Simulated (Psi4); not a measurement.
Geometry relaxation, with input and output: HS (part 1 of 2)

System: HS, multiplicity 2.
Method: HF/pcseg-1, UHF (Psi4 1.11).

The geometry comes from this level: GFN2-xTB (4 decimals).

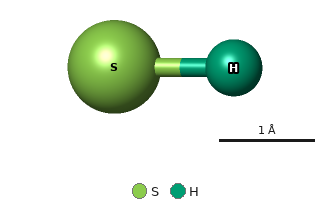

Fig. 1: The structure as given in the input (ball-and-stick view, seen at a tilt).

### The input (job.py)
```python
import psi4
from rdkit import Chem

psi4.set_memory('1600 MB')
psi4.set_num_threads(1)
psi4.set_output_file('hs.out', False)

rd = Chem.SDMolSupplier('hs.sdf', removeHs=False, sanitize=False)[0]
xyz = rd.GetConformer().GetPositions()
atoms = '\n'.join(f'{a.GetSymbol()} {x:.4f} {y:.4f} {z:.4f}' for a, (x, y, z) in zip(rd.GetAtoms(), xyz))
molecule = psi4.geometry('0 2\n' + atoms + '\nsymmetry c1')

psi4.set_options({
    'basis': 'pcseg-1',
    'reference': 'uhf',
    'geom_maxiter': 60,
})

e = psi4.optimize("hf")
print(f'total energy {e:.8f} hartree = {e * 27.211386:.5f} eV')
print(molecule.to_string(dtype='xyz', units='Angstrom'))
```

### File hs.sdf
```

     RDKit          3D

  2  1  0  0  0  0  0  0  0  0999 V2000
    0.5680   -0.1857    0.2921 S   0  0  0  0  0  1  0  0  0  0  0  0
   -0.5680    0.1857   -0.2921 H   0  0  0  0  0  0  0  0  0  0  0  0
  2  1  1  0
M  RAD  1   1   2
M  END
$$$$
```

Machine: 1 thread of Intel Xeon @ 2.90GHz (Ice Lake), 64 GiB of memory available, shared host.

Run as:
```bash
python job.py
```

### What the program printed
```
Psi4 1.11 release

gradient() will perform analytic gradient computation.

   => Loading Basis Set <=

    Name: PCSEG-1
    Role: ORBITAL
    Keyword: BASIS

         ---------------------------------------------------------
                                   SCF
                              UHF Reference
                        1 Threads,   1525 MiB Core
         ---------------------------------------------------------

  ==> Geometry <==

    Molecular point group: c1
    Full point group: C_inf_v

    Geometry (in Angstrom), charge = 0, multiplicity = 2:

       Center              X                  Y                   Z               Mass
    ------------   -----------------  -----------------  -----------------  -----------------
         S            0.000000000000    -0.000000000000     0.040652623496    31.972071174400
         H           -0.000000000000     0.000000000000    -1.289656964532     1.007825032230

  Running in c1 symmetry.

  Rotational constants: A = ************  B =      9.74955  C =      9.74955 [cm^-1]
  Rotational constants: A = ************  B = 292284.05858  C = 292284.05858 [MHz]
  Nuclear repulsion =    6.364560134659381

  Charge       = 0
  Multiplicity = 2
  Electrons    = 17
  Nalpha       = 9
  Nbeta        = 8

  ==> Algorithm <==

  SCF Algorithm Type is DF.
  DIIS enabled.
  MOM disabled.
  Fractional occupation disabled.
  Guess Type is SAD.
  Energy threshold   = 1.00e-08
  Density threshold  = 1.00e-08
  Integral threshold = 1.00e-12

  ==> Primary Basis <==

  Basis Set: PCSEG-1
    Blend: PCSEG-1
    Number of shells: 11
    Number of basis functions: 23
    Number of Cartesian functions: 24
    Spherical Harmonics?: true
    Max angular momentum: 2

   => Loading Basis Set <=

    Name: (PCSEG-1 AUX)
    Role: JKFIT
    Keyword: DF_BASIS_SCF

  ==> Integral Setup <==

  DFHelper Memory: AOs need 0.001 GiB; user supplied 1.118 GiB.
  SCF_SUBTYPE=INCORE selected. In-core MEM_DF algorithm will be used.
  Using in-core AOs.

  ==> MemDFJK: Density-Fitted J/K Matrices <==

    J tasked:                   Yes
    K tasked:                   Yes
    wK tasked:                   No
    Memory [MiB]:              1144
    Algorithm:                 Core
    Schwarz Cutoff:           1E-12
    Mask sparsity (%):       0.0000
    Fitting Condition:        1E-10

   => Auxiliary Basis Set <=

  Basis Set: (PCSEG-1 AUX)
    Blend: DEF2-UNIVERSAL-JKFIT
    Number of shells: 44
    Number of basis functions: 146
    Number of Cartesian functions: 175
    Spherical Harmonics?: true
    Max angular momentum: 4

  Minimum eigenvalue in the overlap matrix is 4.1153971121E-02.
  Reciprocal condition number of the overlap matrix is 1.3237838130E-02.
    Using symmetric orthogonalization.

  ==> Pre-Iterations <==

  SCF Guess: Superposition of Atomic Densities via on-the-fly atomic UHF (no occupation information).

   -------------------------
    Irrep   Nso     Nmo
   -------------------------
     A         23      23
   -------------------------
    Total      23      23
   -------------------------

  ==> Iterations <==

                           Total Energy        Delta E     RMS |[F,P]|

   @DF-UHF iter SAD:  -397.62923179173629   -3.97629e+02   0.00000e+00
   @DF-UHF iter   1:  -398.03969851011209   -4.10467e-01   5.76773e-03 ADIIS/DIIS
   @DF-UHF iter   2:  -398.05489548060859   -1.51970e-02   1.70165e-03 ADIIS/DIIS
   @DF-UHF iter   3:  -398.05621998902939   -1.32451e-03   5.83359e-04 ADIIS/DIIS
   @DF-UHF iter   4:  -398.05645224126459   -2.32252e-04   1.20991e-04 ADIIS/DIIS
   @DF-UHF iter   5:  -398.05646365442044   -1.14132e-05   3.24447e-05 DIIS
   @DF-UHF iter   6:  -398.05646453131908   -8.76899e-07   1.03160e-05 DIIS
   @DF-UHF iter   7:  -398.05646463090466   -9.95856e-08   2.61319e-06 DIIS
   @DF-UHF iter   8:  -398.05646463813150   -7.22684e-09   5.53915e-07 DIIS
   @DF-UHF iter   9:  -398.05646463845648   -3.24974e-10   1.55208e-07 DIIS
   @DF-UHF iter  10:  -398.05646463848473   -2.82512e-11   6.59270e-08 DIIS
   @DF-UHF iter  11:  -398.05646463849138   -6.65068e-12   2.40964e-08 DIIS
   @DF-UHF iter  12:  -398.05646463849257   -1.19371e-12   5.66209e-09 DIIS
  Energy and wave function converged.

  ==> Post-Iterations <==

   @Spin Contamination Metric:   8.492474406E-03
   @S^2 Expected:                7.500000000E-01
   @S^2 Observed:                7.584924744E-01
   @S   Expected:                5.000000000E-01
   @S   Observed:                5.000000000E-01

    Orbital Energies [Eh]
    ---------------------

    Alpha Occupied:

       1A    -91.958299     2A     -8.976287     3A     -6.683856
       4A     -6.665312     5A     -6.662116     6A     -0.988858
       7A     -0.555478     8A     -0.469541     9A     -0.403529

    Alpha Virtual:

      10A      0.136369    11A      0.370193    12A      0.406357
      13A      0.441897    14A      0.500848    15A      0.673364
      16A      0.815895    17A      0.861316    18A      0.862365
      19A      0.863749    20A      1.228420    21A      2.179003
      22A      2.190748    23A      2.868380

    Beta Occupied:

       1A    -91.948192     2A     -8.966054     3A     -6.659975
       4A     -6.656464     5A     -6.641625     6A     -0.896688
       7A     -0.533933     8A     -0.378705

    Beta Virtual:

       9A     -0.000195    10A      0.147943    11A      0.380780
      12A      0.450677    13A      0.496130    14A      0.516160
      15A      0.693871    16A      0.869566    17A      0.900091
      18A      0.949824    19A      0.951536    20A      1.246974
      21A      2.186260    22A      2.188666    23A      2.871851

    Final Occupation by Irrep:
              A
    DOCC [     8 ]
    SOCC [     1 ]
    NA   [     9 ]
    NB   [     8 ]

  @DF-UHF Final Energy:  -398.05646463849257

   => Energetics <=

    Nuclear Repulsion Energy =              6.3645601346593805
    One-Electron Energy =                -562.7971368130600922
    Two-Electron Energy =                 158.3761120399080937
    Total Energy =                       -398.0564646384925709

  UHF NO Occupations:
  HONO-2 :    7  A 1.9998042
  HONO-1 :    8  A 1.9960736
  HONO-0 :    9  A 1.0000000
  LUNO+0 :   10  A 0.0039264
  LUNO+1 :   11  A 0.0001958
  LUNO+2 :   12  A 0.0001312
  LUNO+3 :   13  A 0.0000006

Computation Completed

Properties will be evaluated at   0.000000,   0.000000,   0.000000 [a0]

Properties computed using the SCF density matrix

 Multipole Moments:

 ------------------------------------------------------------------------------------
     Multipole            Electronic (a.u.)      Nuclear  (a.u.)        Total (a.u.)
 ------------------------------------------------------------------------------------

 L = 1.  Multiply by 2.5417464519 to convert [e a0] to [Debye]
 Dipole X            :         -0.0000000           -0.0000000           -0.0000000
 Dipole Y            :          0.0000000            0.0000000            0.0000000
 Dipole Z            :          0.7684867           -1.2079413           -0.4394545
 Magnitude           :                                                    0.4394545

 ------------------------------------------------------------------------------------

	total time  =          1 seconds =       0.02 minutes

         ------------------------------------------------------------
                                   SCF GRAD
         ------------------------------------------------------------

  ==> Geometry <==

    Molecular point group: c1
    Full point group: C_inf_v

    Geometry (in Angstrom), charge = 0, multiplicity = 2:

       Center              X                  Y                   Z               Mass
    ------------   -----------------  -----------------  -----------------  -----------------
         S            0.000000000000    -0.000000000000     0.040652623496    31.972071174400
         H           -0.000000000000     0.000000000000    -1.289656964532     1.007825032230

  Nuclear repulsion =    6.364560134659381

  ==> Basis Set <==

  Basis Set: PCSEG-1
    Blend: PCSEG-1
    Number of shells: 11
    Number of basis functions: 23
    Number of Cartesian functions: 24
    Spherical Harmonics?: true
    Max angular momentum: 2

  ==> DFJKGrad: Density-Fitted SCF Gradients <==

    Gradient:                    1
    J tasked:                  Yes
    K tasked:                  Yes
    wK tasked:                  No
    Integrals threads:           1
    Memory [MiB]:             1144
    Schwarz Cutoff:          1E-12
    Fitting Condition:       1E-10

   => Auxiliary Basis Set <=

  Basis Set: (PCSEG-1 AUX)
    Blend: DEF2-UNIVERSAL-JKFIT
    Number of shells: 44
    Number of basis functions: 146
    Number of Cartesian functions: 175
    Spherical Harmonics?: true
    Max angular momentum: 4

  -Total Gradient:
     Atom            X                  Y                   Z
    ------   -----------------  -----------------  -----------------
       1       -0.000000000000     0.000000000000    -0.004000149367
       2        0.000000000000    -0.000000000000     0.004000149367

	total time  =          0 seconds =       0.00 minutes

    			-----------------------------------------

    			 OPTKING 3.0: for geometry optimizations

    			        with contributions from

    			-----------------------------------------

	                            ===> Fragment 1 <==

	 Z (Atomic Numbers)          Masses                          Geom
	      16.000000            31.972071          0.00000000 -0.00000000  0.07682232
	       1.000000             1.007825         -0.00000000  0.00000000 -2.43709846

	 - Coordinate -           - BOHR/RAD -       - ANG/DEG -
	 R(1,2)           =         2.513921           1.330310

	        --- Internal Coordinate Step in ANG or DEG, aJ/ANG or AJ/DEG ---
	-------------------------------------------------------------------------------
	           Coordinate      Previous         Force          Change          New
	           ----------      --------        ------          ------        ------
	               R(1,2)       1.33031        0.03296        0.00778       1.33809
	-------------------------------------------------------------------------------

	                                 ==> Convergence Check <==

	Measures of convergence in internal coordinates in au.

	Criteria marked as inactive (o), active & met (*), and active & unmet ( ).

	----------------------------------------------------------------------------------------------~
	   Step    Total Energy     Delta E     Max Force     RMS Force      Max Disp      RMS Disp   ~
	----------------------------------------------------------------------------------------------~
	  Convergence Criteria     1.00e-06 *    3.00e-04 *             o    1.20e-03 *             o~
	----------------------------------------------------------------------------------------------~
	     1    -398.05646464   -3.98e+02      4.00e-03      4.00e-03 o    1.47e-02      1.47e-02 o  ~
	----------------------------------------------------------------------------------------------

Next Geometry in Ang
	Fragment 1 (Ang)

	    S   0.0000000000  -0.0000000000   0.0445410864
	    H  -0.0000000000   0.0000000000  -1.2935454275

    Structure for next step:
    Molecular point group: c1
    Full point group: C_inf_v

    Geometry (in Angstrom), charge = 0, multiplicity = 2:

    S            0.000000000000    -0.000000000000     0.040890276777
    H           -0.000000000000     0.000000000000    -1.297196237104

gradient() will perform analytic gradient computation.

   => Loading Basis Set <=

    Name: PCSEG-1
    Role: ORBITAL
    Keyword: BASIS

         ---------------------------------------------------------
                                   SCF
                              UHF Reference
                        1 Threads,   1525 MiB Core
         ---------------------------------------------------------

  ==> Geometry <==

    Molecular point group: c1
    Full point group: C_inf_v

    Geometry (in Angstrom), charge = 0, multiplicity = 2:

       Center              X                  Y                   Z               Mass
    ------------   -----------------  -----------------  -----------------  -----------------
         S            0.000000000000    -0.000000000000     0.040890276777    31.972071174400
         H           -0.000000000000     0.000000000000    -1.297196237104     1.007825032230

  Running in c1 symmetry.

  Rotational constants: A = ************  B =      9.63655  C =      9.63655 [cm^-1]
  Rotational constants: A = ************  B = 288896.43617  C = 288896.43617 [MHz]
  Nuclear repulsion =    6.327569467954917

  Charge       = 0
  Multiplicity = 2
  Electrons    = 17
  Nalpha       = 9
  Nbeta        = 8

  ==> Algorithm <==

  SCF Algorithm Type is DF.
  DIIS enabled.
  MOM disabled.
  Fractional occupation disabled.
  Guess Type is READ.
  Energy threshold   = 1.00e-08
  Density threshold  = 1.00e-08
  Integral threshold = 1.00e-12

  ==> Primary Basis <==

  Basis Set: PCSEG-1
    Blend: PCSEG-1
    Number of shells: 11
    Number of basis functions: 23
    Number of Cartesian functions: 24
    Spherical Harmonics?: true
    Max angular momentum: 2

   => Loading Basis Set <=

    Name: (PCSEG-1 AUX)
    Role: JKFIT
    Keyword: DF_BASIS_SCF

   => Loading Basis Set <=

    Name: PCSEG-1
    Role: ORBITAL
    Keyword: BASIS

  Reading orbitals from file s0/hs.default.2691717.180.npy, no projection.

  ==> Integral Setup <==

  DFHelper Memory: AOs need 0.001 GiB; user supplied 1.118 GiB.
  SCF_SUBTYPE=INCORE selected. In-core MEM_DF algorithm will be used.
  Using in-core AOs.

  ==> MemDFJK: Density-Fitted J/K Matrices <==

    J tasked:                   Yes
    K tasked:                   Yes
    wK tasked:                   No
    Memory [MiB]:              1144
    Algorithm:                 Core
    Schwarz Cutoff:           1E-12
    Mask sparsity (%):       0.0000
    Fitting Condition:        1E-10

   => Auxiliary Basis Set <=

  Basis Set: (PCSEG-1 AUX)
    Blend: DEF2-UNIVERSAL-JKFIT
    Number of shells: 44
    Number of basis functions: 146
    Number of Cartesian functions: 175
    Spherical Harmonics?: true
    Max angular momentum: 4

  Minimum eigenvalue in the overlap matrix is 4.1706733151E-02.
  Reciprocal condition number of the overlap matrix is 1.3442610949E-02.
    Using symmetric orthogonalization.

  ==> Pre-Iterations <==

  SCF Guess: Orbitals guess was supplied from a previous computation.

   -------------------------------------------------------
    Irrep   Nso     Nmo     Nalpha   Nbeta   Ndocc  Nsocc
   -------------------------------------------------------
     A         23      23       9       8       8       1
   -------------------------------------------------------
    Total      23      23       9       8       8       1
   -------------------------------------------------------

  ==> Iterations <==

                           Total Energy        Delta E     RMS |[F,P]|

   @DF-UHF iter   0:  -398.05311855568198   -3.98053e+02   6.61062e-04
   @DF-UHF iter   1:  -398.05648774050593   -3.36918e-03   6.28807e-05 DIIS
   @DF-UHF iter   2:  -398.05648946770293   -1.72720e-06   1.25153e-05 DIIS
   @DF-UHF iter   3:  -398.05648952689563   -5.91927e-08   3.05250e-06 DIIS
   @DF-UHF iter   4:  -398.05648953463248   -7.73684e-09   1.02965e-06 DIIS
   @DF-UHF iter   5:  -398.05648953593760   -1.30512e-09   5.35515e-07 DIIS
   @DF-UHF iter   6:  -398.05648953643151   -4.93912e-10   1.75036e-07 DIIS
   @DF-UHF iter   7:  -398.05648953647807   -4.65548e-11   5.01797e-08 DIIS
   @DF-UHF iter   8:  -398.05648953648029   -2.21689e-12   1.38629e-08 DIIS
   @DF-UHF iter   9:  -398.05648953648057   -2.84217e-13   2.49818e-09 DIIS
  Energy and wave function converged.

  ==> Post-Iterations <==
```

The Psi4 run behind this (2 atoms in its input) took 3.6 s of wall time on one thread of Intel Xeon Platinum 8375C (Ice Lake). The machine was shared with other jobs, which can slow a run.
